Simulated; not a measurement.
# SnO2 (Cassiterite, P4_2/mnm): zone-centre modes under pressure

Aim: how do the optical modes of SnO2 (Cassiterite, P4_2/mnm) move with volume?

Main program and level: unnamed code; DFT LDA, scalar-relativistic, plane waves, PAW; PAW set soft_1.

## (1) The structure

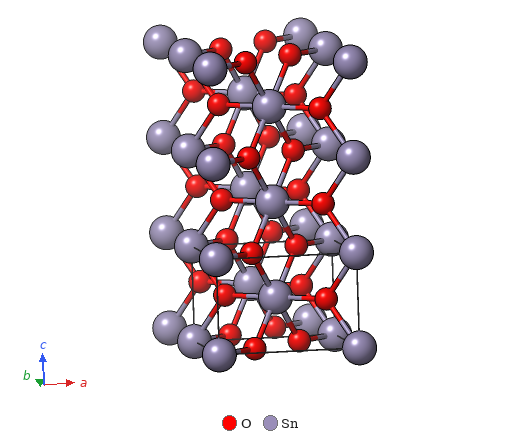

The cell as given, slightly off an axis (oxygen red, tin purple). 1×2×3 cells are drawn. Some periodic images of atoms are drawn too.

As a file:

```cif
data_structure
_symmetry_space_group_name_H-M 'P4_2/mnm'
_symmetry_Int_Tables_number 136
_cell_length_a 4.7380
_cell_length_b 4.7380
_cell_length_c 3.1865
_cell_angle_alpha 90.000
_cell_angle_beta 90.000
_cell_angle_gamma 90.000
_cell_volume 71.53
loop_
_atom_site_label
_atom_site_type_symbol
_atom_site_symmetry_multiplicity
_atom_site_Wyckoff_symbol
_atom_site_fract_x
_atom_site_fract_y
_atom_site_fract_z
_atom_site_occupancy
O1 O 4 f 0.30710 0.30710 0.00000 1
Sn1 Sn 2 a 0.00000 0.00000 0.00000 1
```

## (2) Bringing the structure to rest

Harmonic phonons are second derivatives at a point where the forces vanish, and they are wanted at zero stress, so atoms and cell are relaxed first.

The input, input.yaml:

```yaml
crystal:
  lattice:
    - [4.738, 0.0, 0.0]
    - [0.0, 4.738, 0.0]
    - [0.0, 0.0, 3.1865]
  atoms:
    - { symbol: O, position: [0.3071, 0.3071, 0.0] }
    - { symbol: O, position: [0.1929, 0.8071, 0.5] }
    - { symbol: O, position: [0.6929, 0.6929, 0.0] }
    - { symbol: O, position: [0.8071, 0.1929, 0.5] }
    - { symbol: Sn, position: [0.0, 0.0, 0.0] }
    - { symbol: Sn, position: [0.5, 0.5, 0.5] }
kpoints:
  mp_grid: { grid: [6, 6, 8] }
hamiltonian:
  xc: lda
  pseudopotentials: { kind: paw, paw: { folder: soft_1 }, xc_functional: pbe }
scf:
  occupations: { method: gaussian, width: 0.02 }
output:
  forces: true
  stress: true
  eigenvalues: true
  write_density: true
  write_potential: true
  elf: true
  volumetric_format: npy
relax:
  adjacent_minimum: "off"
  f_tol: 0.005
  max_steps: 80
  cell: { stress_tol: 0.05 }
```

Started as:

```bash
> dft run input.yaml --threads 8 --pin off --max-ram 16384MiB --backend cpu --events-out ev --progress --plain --runs-dir out
```

Numbers of over 12 decimals in the logs are rounded to 6 here.

What it wrote:

```text
Engine: dft, aarch64-unknown-linux-gnu
Pseudopotentials: kind: paw
Pseudopotential: O, paw, valence charge 6, recommended cutoff 420 eV (normal), soft_1/O.paw
Pseudopotential: Sn, paw, valence charge 14, recommended cutoff 420 eV (normal), soft_1/Sn.paw
Functional definition: SPW92
  exchange = slater_x
  correlation = pw_c
Crystal: 6 atoms, lattice volume = 71.533 Å³
Basis set: ecut = 420 eV, 1411 PW (Γ)
Bands: 32, of which v1, the nominal top of the filled ones, is band 26 counted from 1 (25 counted from 0)
Symmetry: 16 space group operations
Space group: P42/mnm (ITA 136), of the structure as read, at distance tolerance 4.2e-5 Å
k-points: 50 of 288
Non-local potential: O, projectors of the file, l = 0: 2, l = 1: 2, l = 2: 1
Non-local potential: Sn, projectors of the file, l = 0: 2, l = 1: 2, l = 2: 2, l = 3: 1
PAW form: soft (Blöchl's): semilocal exchange-correlation on the pseudo side does not see the compensation charge
PAW frozen core: O, regenerated for the run's functional, and the local potential with it (the file was generated under x = pbe(κ = 0.804, μ = 0.219515), c = pbe(β = 0.066725))
PAW frozen core: Sn, regenerated for the run's functional, and the local potential with it (the file was generated under x = pbe(κ = 0.804, μ = 0.219515), c = pbe(β = 0.066725))
PAW one-centre angular grid: O, 110 points (default); XC on 64 Gauss nodes
PAW one-centre angular grid: Sn, 590 points (default); XC on 64 Gauss nodes
Initial density: superposition of atomic densities (chi_scale 0.1, normalization cell, long waves kept (reshape's long-wave potential 0.00 eV rms))
Initial wavefunctions: pseudopotential atomic-orbital guess
Functional: x = slater, c = lda
SCF iter   1: F=—  HF=-13981.255364 eV  |F-HF|=—  |Δ(HF+E_count)|=         —  Δρ=6.92e-2  dr2=2.60e0  ethr=3.10e-3  ⟨swp⟩=6.2  Hψ=7085  notcnv=0
preconditioner: auto → Resta (q_TF=auto, 2.587 Å⁻¹)  ε∞=3.5  [insulator: Δε(μ)=1.575 eV  Ē_g=19.948 eV  σ=0.020 eV  W_gap=1.00  n_scr=18 (ndim 8)  ℏωp=31.7 eV  f_vac=0.000  D(μ)=0.00/eV (n_scr^D=0)  ε∞_Penn≈3.5]
SCF iter   2: F=—  HF=-13980.714337 eV  |F-HF|=—  |Δ(HF+E_count)|=   5.41e-1  Δρ=3.48e-2  dr2=6.45e-1  ethr=3.10e-3  ⟨swp⟩=3.0  Hψ=3508  notcnv=0  defer=91
SCF iter   3: F=—  HF=-13980.538836 eV  |F-HF|=—  |Δ(HF+E_count)|=   1.76e-1  Δρ=4.83e-3  dr2=1.46e-2  ethr=1.24e-3  ⟨swp⟩=2.7  Hψ=2727  notcnv=0  defer=91
SCF iter   4: F=—  HF=-13980.537401 eV  |F-HF|=—  |Δ(HF+E_count)|=   1.43e-3  Δρ=8.86e-4  dr2=3.57e-4  ethr=2.80e-5  ⟨swp⟩=2.9  Hψ=2911  notcnv=0  defer=91
SCF iter   5: F=—  HF=-13980.537506 eV  |F-HF|=—  |Δ(HF+E_count)|=   1.06e-4  Δρ=1.42e-4  dr2=1.38e-5  ethr=6.87e-7  ⟨swp⟩=2.4  Hψ=2366  notcnv=0  defer=91
SCF iter   6: F=—  HF=-13980.537506 eV  |F-HF|=—  |Δ(HF+E_count)|=   5.43e-7  Δρ=3.87e-5  dr2=8.98e-7  ethr=2.66e-8  ⟨swp⟩=2.0  Hψ=2362  notcnv=0  defer=91
SCF iter   7: F=-13980.537506 eV  HF=-13980.537506 eV  |F-HF|=9.03e-9  |Δ(HF+E_count)|=   2.27e-7  Δρ=6.82e-6  dr2=3.66e-8  ethr=1.92e-10  ⟨swp⟩=15.9  Hψ=13664  notcnv=0
SCF 1 converged in 7 iterations: F = -13980.537506 eV  dr2 = 3.66e-8
  greatest PAW one-centre occupation: 0.997 electrons in one spin orbital (limit 2), on the Sn atom at site 5 (counted from 0), in its partial waves of l = 2
relax step   1: F+E_penalty+E_count = -13980.53750566 eV  Δ(F+E_penalty+E_count) = +0.000e0 eV  max|allowed force component| = 1.038e-1 eV/Å  Δτ_max = 0.0000 Å  P = -1.045 GPa  Ω = 71.533 Å³  (7 SCF iters, dr2 threshold 1.00e-7 eV, accepted)
Crystal: 6 atoms, lattice volume = 71.148 Å³
Initial density: handed on by an earlier stage of this run
Initial wavefunctions: those handed on with the density
iter 1 solved again at ethr=1.42e-6 eV; its pass at ethr=3.10e-3 eV (dr2=7.38e-4 eV) is discarded
SCF iter   1: F=—  HF=-13980.542408 eV  |F-HF|=—  |Δ(HF+E_count)|=         —  Δρ=1.22e-3  dr2=7.19e-4  ethr=1.42e-6  ⟨swp⟩=2.3  Hψ=8083  notcnv=0
preconditioner: auto → Resta (q_TF=auto, 2.589 Å⁻¹)  ε∞=3.6  [insulator: Δε(μ)=1.193 eV  Ē_g=19.516 eV  σ=0.020 eV  W_gap=1.00  n_scr=18 (ndim 8)  ℏωp=31.7 eV  f_vac=0.015  D(μ)=0.00/eV (n_scr^D=0)  ε∞_Penn≈3.6]
SCF iter   2: F=—  HF=-13980.542208 eV  |F-HF|=—  |Δ(HF+E_count)|=   2.00e-4  Δρ=4.52e-4  dr2=7.89e-5  ethr=1.38e-6  ⟨swp⟩=2.0  Hψ=2180  notcnv=0
SCF iter   3: F=—  HF=-13980.542185 eV  |F-HF|=—  |Δ(HF+E_count)|=   2.30e-5  Δρ=1.96e-4  dr2=1.73e-5  ethr=1.52e-7  ⟨swp⟩=2.0  Hψ=2889  notcnv=0
SCF iter   4: F=-13980.542180 eV  HF=-13980.542180 eV  |F-HF|=7.61e-8  |Δ(HF+E_count)|=   4.58e-6  Δρ=2.42e-5  dr2=3.88e-7  ethr=1.15e-9  ⟨swp⟩=9.6  Hψ=12937  notcnv=0
SCF 2 converged in 4 iterations: F = -13980.542180 eV  dr2 = 3.88e-7
  greatest PAW one-centre occupation: 0.998 electrons in one spin orbital (limit 2), on the Sn atom at site 5 (counted from 0), in its partial waves of l = 2
relax step   2: F+E_penalty+E_count = -13980.54218041 eV  Δ(F+E_penalty+E_count) = -4.675e-3 eV  max|allowed force component| = 3.850e-2 eV/Å  Δτ_max = 0.0050 Å  P = -0.042 GPa  Ω = 71.148 Å³  energy of the carried Pulay correction = +1.322e-3 eV  (4 SCF iters, dr2 threshold 6.00e-7 eV, accepted)
Crystal: 6 atoms, lattice volume = 71.026 Å³
iter 1 solved again at ethr=1.12e-7 eV; its pass at ethr=3.10e-3 eV (dr2=5.80e-5 eV) is discarded
SCF iter   1: F=—  HF=-13980.543483 eV  |F-HF|=—  |Δ(HF+E_count)|=         —  Δρ=4.22e-4  dr2=8.24e-5  ethr=1.12e-7  ⟨swp⟩=3.0  Hψ=8685  notcnv=0
preconditioner: auto → Resta (q_TF=auto, 2.590 Å⁻¹)  ε∞=3.6  [insulator: Δε(μ)=1.192 eV  Ē_g=19.519 eV  σ=0.020 eV  W_gap=1.00  n_scr=18 (ndim 8)  ℏωp=31.8 eV  f_vac=0.014  D(μ)=0.00/eV (n_scr^D=0)  ε∞_Penn≈3.6]
SCF iter   2: F=—  HF=-13980.543460 eV  |F-HF|=—  |Δ(HF+E_count)|=   2.37e-5  Δρ=2.22e-4  dr2=2.18e-5  ethr=1.12e-7  ⟨swp⟩=2.7  Hψ=2256  notcnv=0
SCF iter   3: F=—  HF=-13980.543452 eV  |F-HF|=—  |Δ(HF+E_count)|=   7.06e-6  Δρ=7.18e-5  dr2=2.85e-6  ethr=4.20e-8  ⟨swp⟩=2.4  Hψ=2548  notcnv=0
SCF iter   4: F=-13980.543452 eV  HF=-13980.543452 eV  |F-HF|=9.51e-9  |Δ(HF+E_count)|=   7.33e-7  Δρ=1.06e-5  dr2=6.21e-8  ethr=1.15e-9  ⟨swp⟩=11.9  Hψ=12958  notcnv=0
SCF 3 converged in 4 iterations: F = -13980.543452 eV  dr2 = 6.21e-8
relax step   3: F+E_penalty+E_count = -13980.54345170 eV  Δ(F+E_penalty+E_count) = -1.271e-3 eV  max|allowed force component| = 9.299e-3 eV/Å  Δτ_max = 0.0015 Å  P = +0.141 GPa  Ω = 71.026 Å³  energy of the carried Pulay correction = +1.744e-3 eV  (4 SCF iters, dr2 threshold 6.00e-7 eV, accepted)
[...]
relax step   4: F+E_penalty+E_count = -13980.54335223 eV  Δ(F+E_penalty+E_count) = +9.947e-5 eV  max|allowed force component| = 3.158e-3 eV/Å  Δτ_max = 0.0006 Å  P = -0.028 GPa  Ω = 71.067 Å³  energy of the carried Pulay correction = +1.602e-3 eV  (4 SCF iters, dr2 threshold 1.90e-7 eV, accepted)
[...]
relax step   5: F+E_penalty+E_count = -13980.54171667 eV  Δ(F+E_penalty+E_count) = +1.636e-3 eV  max|allowed force component| = 3.077e-3 eV/Å  Δτ_max = 0.0000 Å  P = -0.067 GPa  Ω = 71.067 Å³  stress off target by 7.25e-2 GPa  SCF on the basis re-selected at this cell (its energy is not comparable with the rows above)  (5 SCF iters)
[...]
relax step   6: F+E_penalty+E_count = -13980.54179556 eV  Δ(F+E_penalty+E_count) = -7.888e-5 eV  max|allowed force component| = 9.669e-6 eV/Å  Δτ_max = 0.0002 Å  P = -0.001 GPa  Ω = 71.046 Å³  energy of the carried Pulay correction = +7.314e-5 eV  (4 SCF iters, dr2 threshold 1.31e-8 eV, accepted)
iter 1 solved again at ethr=2.95e-8 eV; its pass at ethr=3.10e-3 eV (dr2=1.53e-5 eV) is discarded
SCF iter   1: F=—  HF=-13980.541735 eV  |F-HF|=—  |Δ(HF+E_count)|=         —  Δρ=2.82e-6  dr2=2.51e-9  ethr=2.95e-8  ⟨swp⟩=4.0  Hψ=12492  notcnv=0
SCF iter   2: F=—  HF=-13980.541737 eV  |F-HF|=—  |Δ(HF+E_count)|=   1.16e-6  Δρ=1.39e-6  dr2=1.30e-9  ethr=4.83e-12  ⟨swp⟩=3.4  Hψ=3657  notcnv=0
SCF iter   3: F=—  HF=-13980.541737 eV  |F-HF|=—  |Δ(HF+E_count)|=  1.62e-10  Δρ=6.83e-7  dr2=3.37e-10  ethr=2.50e-12  ⟨swp⟩=2.1  Hψ=1959  notcnv=0
SCF iter   4: F=-13980.541737 eV  HF=-13980.541737 eV  |F-HF|=0.00e0  |Δ(HF+E_count)|=  5.82e-11  Δρ=1.35e-7  dr2=5.77e-12  ethr=1.00e-12  ⟨swp⟩=5.0  Hψ=8524  notcnv=0
SCF 7 converged in 4 iterations: F = -13980.541737 eV  dr2 = 5.77e-12
relax step   7: F+E_penalty+E_count = -13980.54173663 eV  Δ(F+E_penalty+E_count) = +5.893e-5 eV  max|allowed force component| = 1.868e-5 eV/Å  Δτ_max = 0.0000 Å  P = -0.002 GPa  Ω = 71.046 Å³  stress off target by 2.11e-3 GPa  SCF on the basis re-selected at this cell (its energy is not comparable with the rows above)  (4 SCF iters)
basis re-selected at this cell: Δ(F+E_penalty+E_count) = +5.893e-5 eV, ΔP = -0.001 GPa vs the last step (what re-selecting the basis moved, of the pressure what is left beyond the Pulay correction that the steps carried, after the strain that the cell walked since its last selection, with what the two solves' SCF thresholds leave and, on support functions, any second-order correction that the steps lacked; it is no m [...]
SCF converged after 4 iterations
Free energy (F): -13980.541737 eV
Harris-Foulkes:  -13980.541737 eV  (|F-HF|=0.00e0)
Internal energy: -13980.541737 eV  (E = F + TS)
E sigma→0 (E₀):  -13980.541737 eV
Fermi energy:    9.895363 eV
--- Per-component energies (eV) ---
  E_band       = -123.912769
  E_kinetic    = 1017.444882
  E_local      = -3153.184928  (includes V_loc(G=0)·N_el)
  E_nonlocal   = 518.558805
  E_hartree    = 1429.262686
  E_xc         = -530.088089
  E_vxc        = -523.276805  (∫ρ·V_xc dr)
  E_paw        = -9067.919116  (= ΣΔE_a)
  E_vpaw       = -841.984025  (= ΣTr[D̂ρ^β])
  E_aug_tail   = 0.004003  (compensation charges beyond the density's cutoff)
  E_ewald      = -4195.857448
  E_core_change = 1.237468  (= ΣΔE_core)
  E_smearing   = -0.000000  (= −TS)
  E_closure    = -0.000000  (closes the sum)
  Σ components = -13980.541737   (vs F -13980.541737, Δ=0.00e0)
--- Forces (eV/Å), atoms counted from 1 ---
  atom   1  O     -0.00001868    -0.00001868     0.00000000
  atom   2  O      0.00001868    -0.00001868     0.00000000
  atom   3  O      0.00001868     0.00001868    -0.00000000
  atom   4  O     -0.00001868     0.00001868    -0.00000000
  atom   5  Sn    -0.00000000    -0.00000000     0.00000000
  atom   6  Sn     0.00000000     0.00000000     0.00000000
  max |Σ_I F_I| component: 1.73e-18 eV/Å
--- Stress (GPa, compression-positive) ---
       -0.002115      -0.000000       0.000000
       -0.000000      -0.002115      -0.000000
        0.000000      -0.000000      -0.000911
  P = ⅓ Tr σ = -0.0017 GPa (-0.017 kbar)
--- Band table (eV; the first three rows and the last of 50) ---
  k-point 0: bands = [... 22 lower, 8.0375, 8.5021, 8.5021, 9.3033, 10.4874, 15.2735, 15.4131, 15.4131, ... 2 higher]
  k-point 1: bands = [... 22 lower, 7.4484, 8.5374, 8.5374, 9.1664, 11.4475, 15.5956, 16.0694, 16.0694, ... 2 higher]
  k-point 2: bands = [... 22 lower, 6.7767, 8.4357, 8.4357, 8.7799, 13.0429, 16.0746, 17.5047, 17.5047, ... 2 higher]
  k-point 49: bands = [... 22 lower, 8.3185, 8.3185, 8.4584, 8.4584, 14.0331, 14.0331, 17.9766, 17.9766, ... 2 higher]
--- Relaxed structure (5 steps of the walk, 5 accepted, 2 SCFs on fresh bases) ---
  F+E_penalty+E_count = -13980.54173663 eV   max|allowed force component| = 1.868e-5 eV/Å   (the final SCF, on the basis selected at the relaxed cell)
  cell:  # Å, volume = 71.0463 Å³
    - [4.720188, 0, 0]
    - [0, 4.720188, 0]
    - [0, 0, 3.188766]
  atoms:
    - { symbol: O, position: [0.306075, 0.306075, 0] }
    - { symbol: O, position: [0.193925, 0.806075, 0.500000] }
    - { symbol: O, position: [0.693925, 0.693925, 0] }
    - { symbol: O, position: [0.806075, 0.193925, 0.500000] }
    - { symbol: Sn, position: [0, 0, 0] }
    - { symbol: Sn, position: [0.5, 0.5, 0.500000] }
```

Run time: 5.5 s. Hardware: 8 threads of Arm Neoverse V2, shared host; peak memory 0.48 GiB; 38 s of CPU time.

Step by step:

```tsv
step	energy less that of the first step (eV)	largest force component (eV/Å)	pressure (GPa)	volume (Å³)
1	0.0000	0.1038	-1.04	71.53
2	-0.0047	0.0385	-0.04	71.15
3	-0.0059	0.0093	0.14	71.03
4	-0.0058	0.0032	-0.03	71.07
5*	-0.0042	0.0031	-0.07	71.07
6	-0.0043	0.0000	0.00	71.05
7*	-0.0042	0.0000	0.00	71.05
```

Relaxation steps marked * repeat the geometry before them on a plane-wave basis chosen anew for their cell, so energy and pressure can jump there.

The run keeps the 16 symmetry operations that it works with, so distortions that break them were not tested.

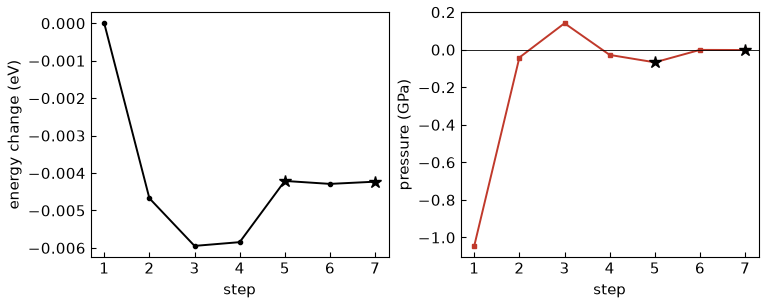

Energy and pressure along the relaxation. Stars mark steps on a basis chosen anew.

```tsv
conventional cell, symmetrised	before	after	change
a (Å)	4.738	4.720	-0.4 %
b (Å)	4.738	4.720	-0.4 %
c (Å)	3.187	3.189	+0.1 %
volume (Å³/atom)	11.92	11.84	-0.7 %
```

The relaxed structure:

```xyz
6
Lattice="4.7202 0.0000 0.0000 0.0000 4.7202 0.0000 0.0000 0.0000 3.1888" Properties=species:S:1:pos:R:3 pbc="T T T"
O     1.4447    1.4447    0.0000
O     0.9154    3.8048    1.5944
O     3.2755    3.2755    0.0000
O     3.8048    0.9154    1.5944
Sn    0.0000    0.0000    0.0000
Sn    2.3601    2.3601    1.5944
```

Numbers from this step:

```
pressure          : -0.001713 GPa
gap on the k-mesh : 1.184 eV
volume per atom   : 11.84 Å³
```

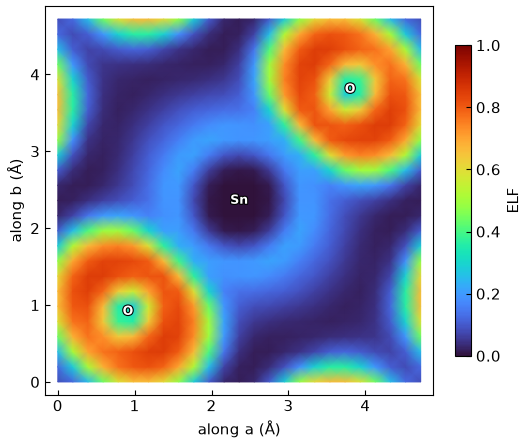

ELF in the ab plane at fractional z = 0.000, with atoms of O and Sn within 0.2 Å of it. It is the smooth field of the valence electrons, not physical close to the nuclei. The map starts off the cell's origin, so that atoms lie inside it.

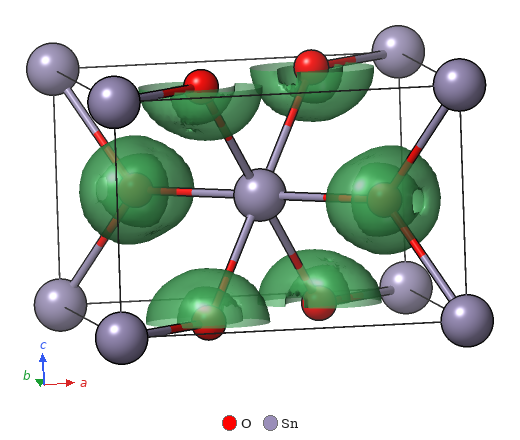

Surface of ELF = 0.77.

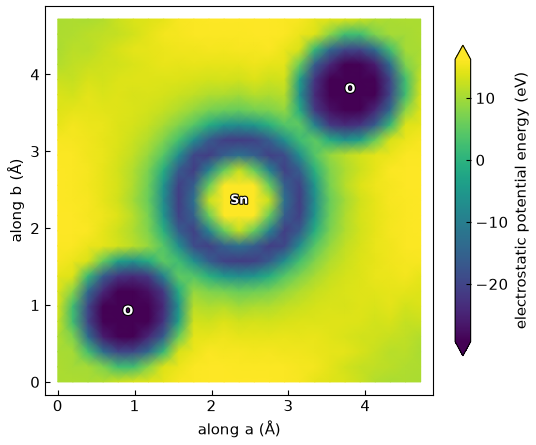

Electrostatic potential energy in the ab plane at fractional z = 0.000, with atoms of O and Sn within 0.2 Å of it. With pseudopotentials it is smooth inside the atoms' cores, unlike the true potential. The map starts off the cell's origin, so that atoms lie inside it.

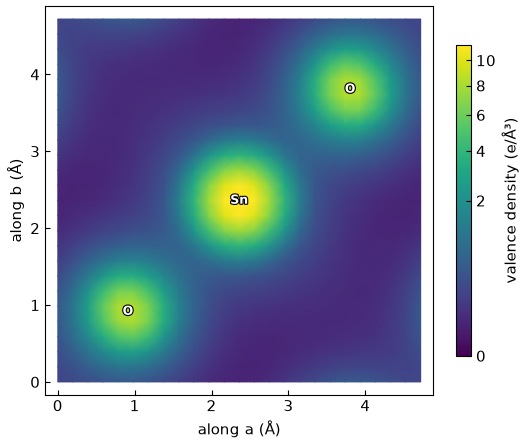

Valence density in the ab plane at fractional z = 0.000, with atoms of O and Sn within 0.2 Å of it. It is the smooth field of the valence electrons, not physical close to the nuclei. The map starts off the cell's origin, so that atoms lie inside it. The colour scale is stretched toward low values.

In this step the volume went from 11.92 to 11.84 Å³/atom.

## (3) Tight relaxation

A first tight relaxation and response on 8×8×8 k points, not shown, drew a warning on the mesh, so the tight relaxation is repeated on 12×12×12 points.

The input, input.yaml:

```yaml
crystal:
  lattice:
    - [4.7201877157, 0.0, 0.0]
    - [0.0, 4.7201877157, 0.0]
    - [0.0, 0.0, 3.1887662489]
  atoms:
    - { symbol: O, position: [0.3060749334, 0.3060749334, 0.0] }
    - { symbol: O, position: [0.1939250666, 0.8060749334, 0.5] }
    - { symbol: O, position: [0.6939250666, 0.6939250666, 0.0] }
    - { symbol: O, position: [0.8060749334, 0.1939250666, 0.5] }
    - { symbol: Sn, position: [0.0, 0.0, 0.0] }
    - { symbol: Sn, position: [0.5, 0.5, 0.5] }
kpoints:
  mp_grid: { grid: [12, 12, 12] }
hamiltonian:
  xc: lda
  pseudopotentials: { kind: paw, paw: { folder: soft_1 }, xc_functional: pbe }
scf:
  occupations: { method: fixed }
output:
  forces: true
  stress: true
  eigenvalues: true
relax:
  adjacent_minimum: "off"
  f_tol: 0.001
  max_steps: 60
  cell: { stress_tol: 0.01 }
```

What it wrote:

```text
[...]
Crystal: 6 atoms, lattice volume = 71.046 Å³
Basis set: ecut = 420 eV, 1411 PW (Γ)
Bands: 32, of which v1, the nominal top of the filled ones, is band 26 counted from 1 (25 counted from 0)
Symmetry: 16 space group operations
[...]
k-points: 196 of 1728
[...]
cell:  # Å, volume = 71.0463 Å³
    - [4.7201877157, 0.0, 0.0]
    - [0.0, 4.7201877157, 0.0]
    - [0.0, 0.0, 3.1887662489]
  atoms:
    - { symbol: O, position: [0.3060749334, 0.3060749334, 0.0] }
    - { symbol: O, position: [0.1939250666, 0.8060749334, 0.5] }
    - { symbol: O, position: [0.693925, 0.693925, 0.0] }
    - { symbol: O, position: [0.8060749334, 0.1939250666, 0.5] }
    - { symbol: Sn, position: [0.0, 0.0, 0.0] }
    - { symbol: Sn, position: [0.5, 0.5, 0.5] }
[key lines of the parts left out:]
SCF converged after 6 iterations
Free energy (F): -13980.541801 eV
Fermi energy:    9.303266 eV
P = ⅓ Tr σ = 0.0000 GPa (0.000 kbar)
```

Run time: 6.4 s. Hardware: 8 threads; peak memory 0.65 GiB.

Little changed from the start: no atom moved by 0.005 Å and no cell edge by 0.1 %.

This step gave:

* pressure: 1.23e-5 GPa

The largest force component left is 0.037 meV/Å and the pressure is 0.000 GPa, within the tolerances set. The cell now holds 11.84 Å³/atom.

[end of part 1 of 3]

[Logs are printed without paths, hosts, clocks, repeated set-up lines and the standing remarks that a program may print on its own settings, such as how far it seeks lower states.]

[Hosts, paths, dates, database ids (printed as entryN), source tags and the programs' standing remarks are cut or masked in the printed files.]
